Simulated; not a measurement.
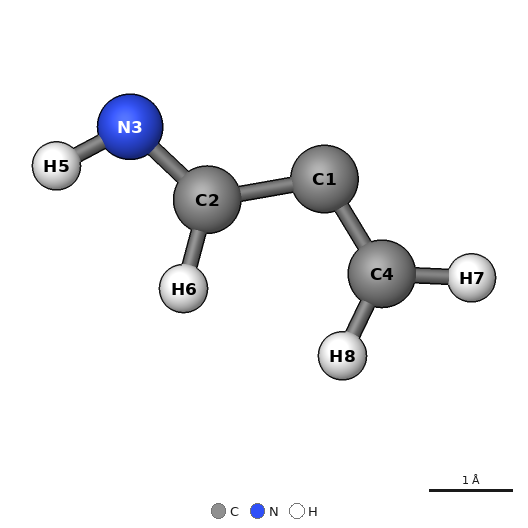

The atoms are numbered. The species has charge −1 and is a spin singlet. The geometry was computed by an optimisation with PBE0-D4/def2-TZVPD. No frequency run is at hand to confirm it as a minimum.

Estimate the angles C2–C1–C4, C1–C2–N3, C1–C2–H6, N3–C2–H6, C2–N3–H5, C1–C4–H7, C1–C4–H8, H7–C4–H8.

| angle | degrees |
| --- | --- |
| C2–C1–C4 | 110.7 |
| C1–C2–N3 | 126.2 |
| C1–C2–H6 | 115.6 |
| N3–C2–H6 | 118.2 |
| C2–N3–H5 | 108.4 |
| C1–C4–H7 | 123.2 |
| C1–C4–H8 | 123.1 |
| H7–C4–H8 | 113.6 |

Time and hardware: the PBE0-D4/def2-TZVPD run behind this (8 atoms in its input) needed 23 s of wall time on 2 threads of Arm Neoverse V1. The host was shared, so the time is rough. The program was a development build.
